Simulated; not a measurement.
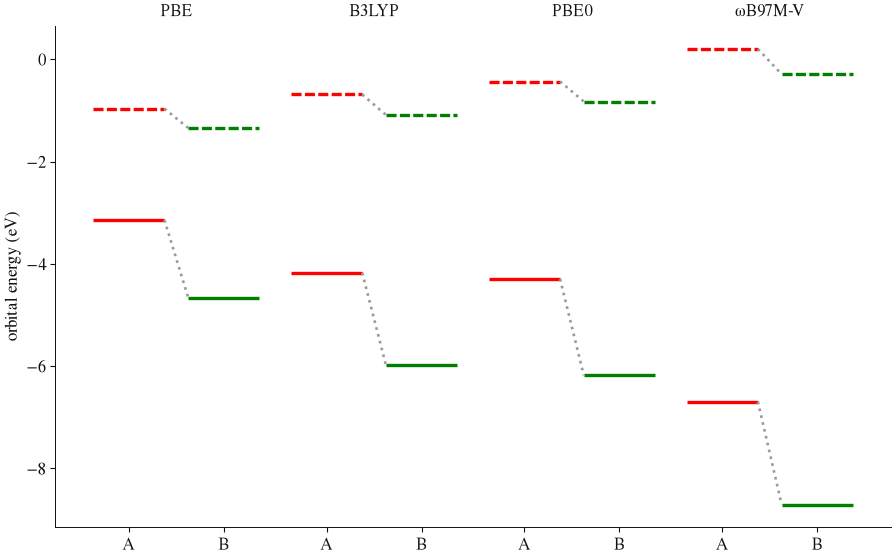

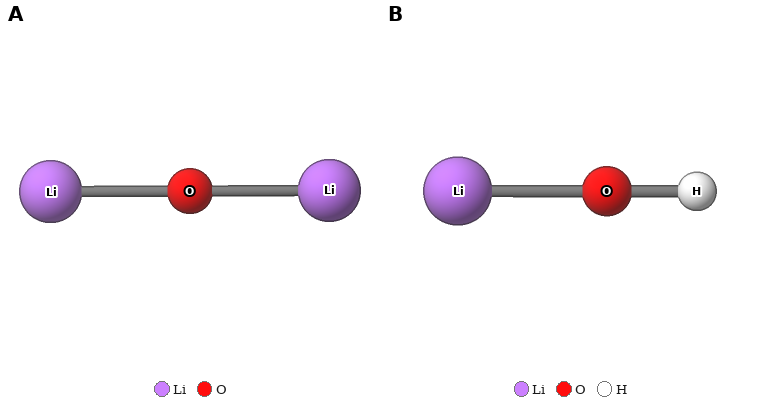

One change: A, Li₂O (SMILES [Li][O][Li]), becomes B, LiHO (SMILES [Li][OH]). Li on O is replaced by H. HOMO (solid) and LUMO (dashed) computed in def2-TZVPP at PBE0-D4/def2-TZVP geometries, both minima by their frequencies, gas phase. Empty levels above zero depend strongly on the basis.

Question: What does the change do to HOMO and LUMO?

Answer: PBE: the HOMO falls by 1.52 eV, the LUMO falls by 0.38 eV, and the separation goes from 2.18 to 3.32 eV. B3LYP: the HOMO falls by 1.81 eV, the LUMO falls by 0.40 eV, and the separation goes from 3.49 to 4.90 eV. PBE0: the HOMO falls by 1.89 eV, the LUMO falls by 0.39 eV, and the separation goes from 3.86 to 5.36 eV. ωB97M-V: the HOMO falls by 2.01 eV, the LUMO falls by 0.49 eV, and the separation goes from 6.90 to 8.41 eV.

Question: Do the functionals agree on the effect?

Answer: They agree on the direction for both levels; the HOMO shift lies between −2.01 and −1.52 eV and the LUMO shift between −0.49 and −0.38 eV, while the separations themselves differ by up to 5.1 eV between functionals.
